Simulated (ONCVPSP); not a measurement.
**Run report: B, pseudopotential generation**

Boron (B, Z = 5), core [He], reference valence 2s2 2p0.5 (an ion of charge +0.5), valence charge 3. Computed at this level: ONCV potential, PBEsol, scalar-relativistic, made with ONCVPSP 4.0.1.

The program's output (extracts):
```
ONCVPSP  (Optimized Norm-Conservinng Vanderbilt PSeudopotential)
scalar-relativistic version 4.0.1

#   n    l    f        energy (Ha)
    1    0    2.00    -6.8122071E+00
    2    0    2.00    -5.1548085E-01
    2    1    0.50    -2.9434206E-01

Reference configufation results
  iterations    24
  all-electron total energy (Ha)   -2.43647926D+01

Begin loop to  construct optimized pseudo wave functions
and semi-local pseudopoentials for all angular momenta

   Wellstate for l =  0  n =  4
     eigenvalue =   1.2845
     asymptotic potential =   1.7845
     half-point radius =  4.3120

Calculating optimized projector #   1

 for l=   0

    Fraction of norm inside rc  0.478340
    Optimizing pswf for qcut=   4.29 a_B^-1,  ecut=   9.21 Ha
    Residual kinetic energy error=  5.46D-04 Ha

    Energy error per electron        Cutoff
         Ha          eV             Ha
         0.01000     0.27211        4.40
         0.00100     0.02721        8.26
         0.00010     0.00272       33.55
         0.00001     0.00027       59.40

Calculating optimized projector #   2

 for l=   0

    Fraction of norm inside rc  0.101062
    Optimizing pswf for qcut=   4.29 a_B^-1,  ecut=   9.21 Ha
    Residual kinetic energy error=  1.45D-03 Ha

    Energy error per electron        Cutoff
         Ha          eV             Ha
         0.01000     0.27211        6.02
         0.00100     0.02721        9.79
         0.00010     0.00272       23.00
         0.00001     0.00027       62.46

Calculating optimized projector #   1

 for l=   1

    Fraction of norm inside rc  0.479987
    Optimizing pswf for qcut=   5.09 a_B^-1,  ecut=  12.95 Ha
    Residual kinetic energy error=  5.13D-04 Ha

    Energy error per electron        Cutoff
         Ha          eV             Ha
         0.01000     0.27211        8.22
         0.00100     0.02721       11.83
         0.00010     0.00272       34.14
         0.00001     0.00027       45.49

   Wellstate for l =  2  n =  3
     eigenvalue =   0.4700
     asymptotic potential =   0.9700
     half-point radius =  3.5300

   Wellstate for l =  2  n =  5
     eigenvalue =   3.2700
     asymptotic potential =   3.7700
     half-point radius =  3.4202

Calculating optimized projector #   1

 for l=   2

    Fraction of norm inside rc  0.039248
    Optimizing pswf for qcut=   7.50 a_B^-1,  ecut=  28.09 Ha
    Residual kinetic energy error=  1.53D-06 Ha

    Energy error per electron        Cutoff
         Ha          eV             Ha
         0.01000     0.27211        3.86
         0.00100     0.02721        8.72
         0.00010     0.00272       15.55
         0.00001     0.00027       22.58

Calculating optimized projector #   2

 for l=   2

    Fraction of norm inside rc  0.108450
    Optimizing pswf for qcut=   7.50 a_B^-1,  ecut=  28.09 Ha
    Residual kinetic energy error=  4.52D-05 Ha

    Energy error per electron        Cutoff
         Ha          eV             Ha
         0.01000     0.27211       10.23
         0.00100     0.02721       18.35
         0.00010     0.00272       25.62
         0.00001     0.00027       34.89

Construct Vanderbilt / Kleinmman-Bylander projectors

B matrix Hermiticity error, ll=   0
   1   2   -5.2709E-05

  Orthonormal projector coefficients -1.7680E+00  1.5639E+00

B matrix Hermiticity error, ll=   2
   1   2   -3.0275E-05

  Orthonormal projector coefficients -5.2343E+00 -1.2363E+00

Model core correction analysis
  based on d2Exc/dn_idn_j

d2excae - all-electron derivatives

   -5.599516D-02   -4.994902D-02
   -4.995647D-02   -4.787291D-02

d2excps - pseudofunction derivatives with no core correction

   -5.686293D-02   -5.331158D-02
   -5.331357D-02   -5.196061D-02

rms 2nd derivative error    3.163827E-03

rmatch, rhocmatch    0.7391    0.9413

Teter function model core charge with specified parameters

d2excps - pseudofunction derivatives with core correction

   -5.514349D-02   -5.173600D-02
   -5.173696D-02   -5.047203D-02

rms 2nd derivative error    1.860391E-03

Pseudoatom total energy   -2.481088

Diagnostic tests using Vanderbilt-Kleinman-Bylander pseudopotentials
  1 or more projectors used as specified by nproj input data

   l    rcore       rmatch      e in        delta e   norm test  slope test

   0   1.7078368   1.7596904  -0.5154808  -0.0000022   1.0000188   1.0000324
   0   1.7078368   1.7596904   1.2845191   0.0000013   1.0000974   1.0000974

   1   1.8023046   1.8570265  -0.2943421  -0.0000008   1.0000002   1.0000106

   2   1.3524621   1.3935258   0.4700000   0.0000189   1.0000483   1.0000483
   2   1.3524621   1.3935258   3.2700000   0.0000472   1.0001366   1.0001366

 Testing for bound ghosts
   n   l    E NL Schr. Eq   E Basis Diag.   E Cutoff

   1   0       -0.515483       -0.511370     89.51

   2   1       -0.294343       -0.287046     47.21

 Testing for highly-localized positive-energy ghosts
       l    <radius>/rc     E Basis Diag.   E Cutoff

Test configuration 0

   n   l     f        eae           eps        diff
   1   0  2.0000   -6.81220709
   2   0  2.0000   -0.51548085   -0.51548301   -2.16D-06
   2   1  0.5000   -0.29434206   -0.29434291   -8.42D-07

    Total energies and differences
      AE_ref= -2.43647926D+01  AE_tst= -2.43647926D+01  dif=  0.00D+00
      PS_ref= -2.48108789D+00  PS_tst= -2.48108789D+00  dif=  3.55D-15
      PSP excitation error= -3.55D-15

Test configuration 1

   n   l     f        eae           eps        diff
   1   0  2.0000   -6.59831055
   2   0  2.0000   -0.34401757   -0.34395597    6.16D-05
   2   1  1.0000   -0.13065645   -0.13091489   -2.58D-04

    Total energies and differences
      AE_ref= -2.43647926D+01  AE_tst= -2.44697267D+01  dif= -1.05D-01
      PS_ref= -2.48108789D+00  PS_tst= -2.58612395D+00  dif= -1.05D-01
      PSP excitation error=  1.02D-04

Test configuration 2

   n   l     f        eae           eps        diff
   1   0  2.0000   -7.07542929
   2   0  2.0000   -0.71213256   -0.71141658    7.16D-04

    Total energies and differences
      AE_ref= -2.43647926D+01  AE_tst= -2.41706085D+01  dif=  1.94D-01
      PS_ref= -2.48108789D+00  PS_tst= -2.28723745D+00  dif=  1.94D-01
      PSP excitation error=  3.34D-04

Test configuration 3

   n   l     f        eae           eps        diff
   1   0  2.0000   -7.71810875
   2   0  1.0000   -1.14948505   -1.14838003    1.11D-03

    Total energies and differences
      AE_ref= -2.43647926D+01  AE_tst= -2.32422603D+01  dif=  1.12D+00
      PS_ref= -2.48108789D+00  PS_tst= -1.35974729D+00  dif=  1.12D+00
      PSP excitation error=  1.19D-03

Test configuration 4

   n   l     f        eae           eps        diff
   1   0  2.0000   -6.64031995
   2   0  1.0000   -0.36186587   -0.36194972   -8.38D-05
   2   1  2.0000   -0.14761237   -0.14807725   -4.65D-04

    Total energies and differences
      AE_ref= -2.43647926D+01  AE_tst= -2.42558774D+01  dif=  1.09D-01
      PS_ref= -2.48108789D+00  PS_tst= -2.37261891D+00  dif=  1.08D-01
      PSP excitation error=  4.46D-04
```

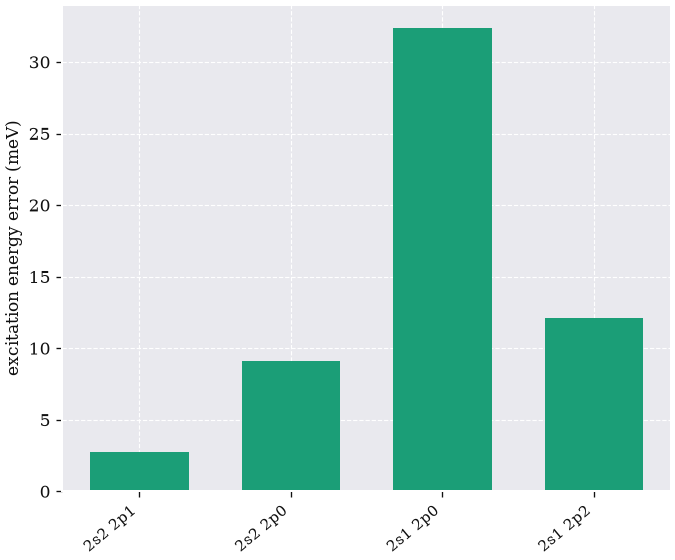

**Figure 1.** Errors, all-electron minus pseudo, of the energies of valence configurations relative to the unpolarised reference 2s2 2p0.5.

- Worst configuration: 2s1 2p0 (charge +2): the error is +32 meV on an all-electron energy of +30.55 eV relative to the reference, or 0.11 %.
- Configurations within 10 meV and within 50 meV: 2 and 4 of 4.
- Errors in meV: 2s2 2p1: +2.8; 2s2 2p0: +9.1; 2s1 2p0: +32; 2s1 2p2: +12.

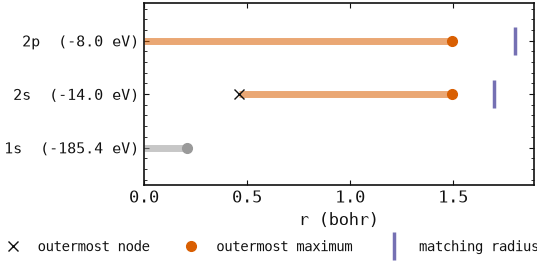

**Figure 2.** Outer shells of the all-electron reference atom: each bar runs from the outermost node (or the nucleus) to the outermost maximum of u(r); the tick is the radius chosen for the pseudo-wave. Shells without a tick have no pseudo-wave of their own. Levels, nodes and maxima are from ld1.x, scalar-relativistic.

- Radii against the shells: 2s: 1.70 bohr, outside the maximum; 2p: 1.80 bohr, outside the maximum.

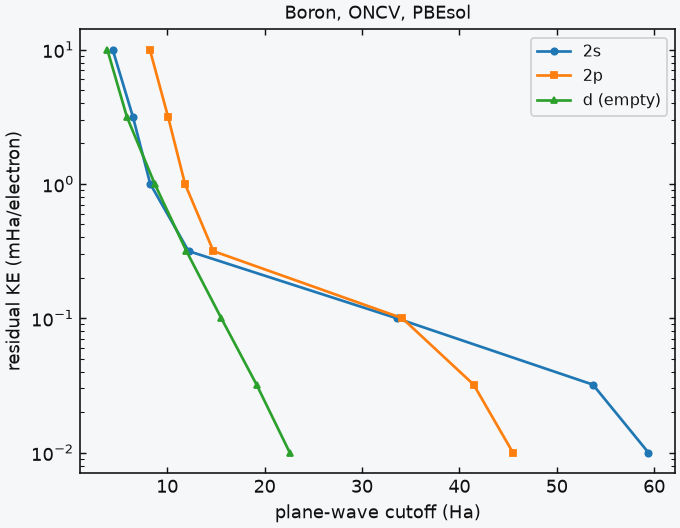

**Figure 3.** Residual kinetic energy of the pseudo-waves (the first of each channel, and further valence shells) beyond the plane-wave cutoff, as the generator prints it.

- Cutoffs for the occupied states: 12 Ha for 1 mHa and 34 Ha for 0.1 mHa per electron. The first is set by 2p.
- Cutoffs for 1 mHa per electron: 2p: 12 Ha; d (empty): 8.7 Ha; 2s: 8.3 Ha.
- Hardest wave at 1 mHa per electron: 2p, with rc = 1.80 bohr and qcut = 5.1 1/bohr. The optimisation minimises, but can't always remove, the kinetic energy above qcut²/2 = 13.0 Ha, and a larger rc would as a rule soften the wave at some cost in transferability.

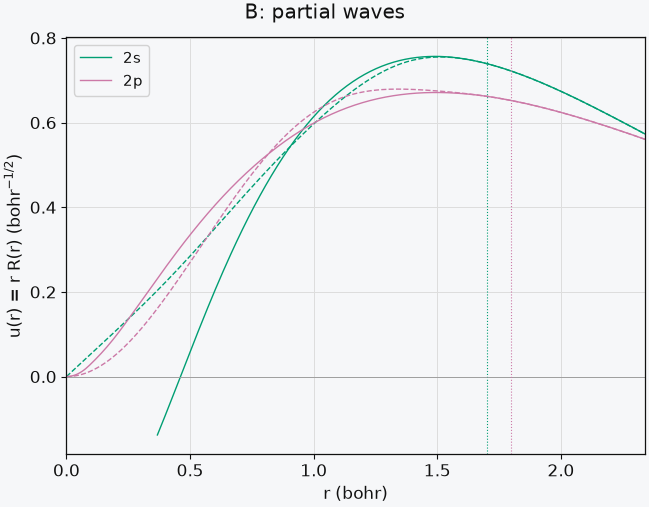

**Figure 4.** Partial waves u(r) = r R(r), all-electron (solid) and pseudo (dashed). Dotted lines mark the matching radii. The innermost oscillations of some all-electron curves aren't drawn. Pseudo-waves: 2s has no node; 2p has no node.

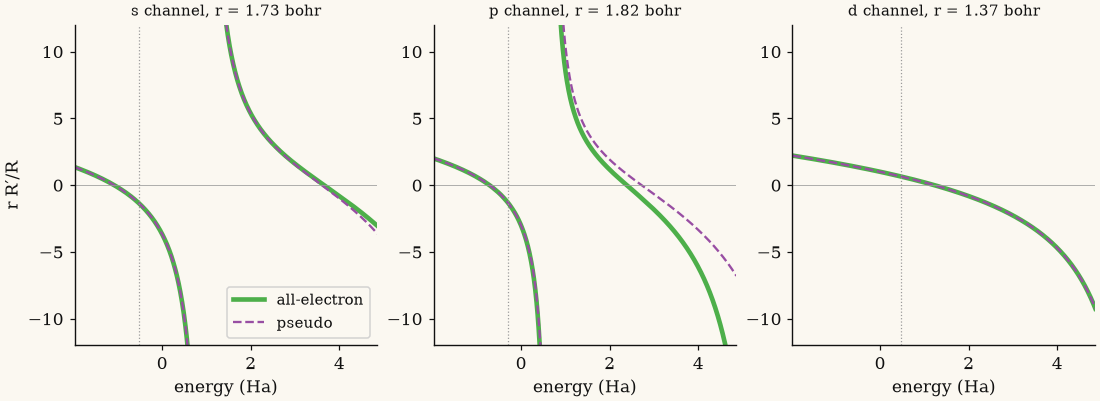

**Figure 5.** Logarithmic derivatives r R′/R at the test radius against energy, all-electron atom (solid) and pseudo-atom (dashed). Here R(r) is the radial function. The dotted line marks the reference energy of the channel. Not drawn: f: not judged.

- Poles, where the radial function vanishes at the test radius: s: all-electron at 1.0 Ha, pseudo at 1.0 Ha; p: all-electron at 0.6 Ha, pseudo at 0.7 Ha; d: all-electron at no energy in the range, pseudo at no energy in the range.
- Zeros of the logarithmic derivative: s: all-electron -1.1 and 3.7 Ha, pseudo -1.1 and 3.6 Ha; p: all-electron -0.7 and 2.4 Ha, pseudo -0.7 and 2.7 Ha; d: all-electron 1.2 Ha, pseudo 1.2 Ha.

Input:
```
# ATOM AND REFERENCE CONFIGURATION
# atsym  z   nc   nv     iexc    psfile
  B 5.00    1    2  -116133      upf
#
#   n    l    f
    1    0    2.00
    2    0    2.00
    2    1    0.50
#
# PSEUDOPOTENTIAL AND OPTIMIZATION
# lmax
    2
#
#   l,   rc,      ep,       ncon, nbas, qcut
    0    1.70    0.00    4    8    4.30
    1    1.80    0.00    4    7    5.10
    2    1.35    0.47    4    8    7.50
#
# LOCAL POTENTIAL
# lloc, lpopt,  rc(5),   dvloc0
    4    5    1.20    6.00
#
# VANDERBILT-KLEINMAN-BYLANDER PROJECTORs
# l, nproj, debl
    0    2    1.80
    1    1    1.30
    2    2    2.80
#
# MODEL CORE CHARGE
# icmod, fcfact, rcfact
    3    2.25    1.40
#
# LOG DERIVATIVE ANALYSIS
# epsh1, epsh2, depsh
   -2.00    5.00    0.02
#
# OUTPUT GRID
# rlmax, drl
    6.00    0.01
#
# TEST CONFIGURATIONS
# ncnf
    4
# nvcnf
#   n    l    f
    2
    2    0    2.00
    2    1    1.00
#
    2
    2    0    2.00
    2    1    0.00
#
    2
    2    0    1.00
    2    1    0.00
#
    2
    2    0    1.00
    2    1    2.00
#
```

Run as:
```bash
oncvpsp.x < B.dat > B.out
```

Summary:

- outcome: generated
- cutoffs needed: 12 Ha and 34 Ha (the cutoffs at which the residual kinetic energy of the hardest occupied pseudo-wave falls to 1 and 0.1 mHa per electron)
- ghost test: no bound ghost flagged; no localised positive-energy state flagged
- largest excitation error: +32 meV (all-electron minus pseudo) for 2s1 2p0, out of 4 test configurations
- rms error of d²Exc/dni dnj: 3.16 mHa without and 1.86 mHa with the model core
- range over which the phases arctan(r R′/R) at the test radius agree within 0.05 rad (a looser test near the poles than one of phase shifts): s: up to about 3.3 Ha; p: up to about 1.4 Ha; d: over the whole range computed; f: not judged, local potential alone
- hardware: 1 CPU thread, shared host
- wall time: 2.1 s
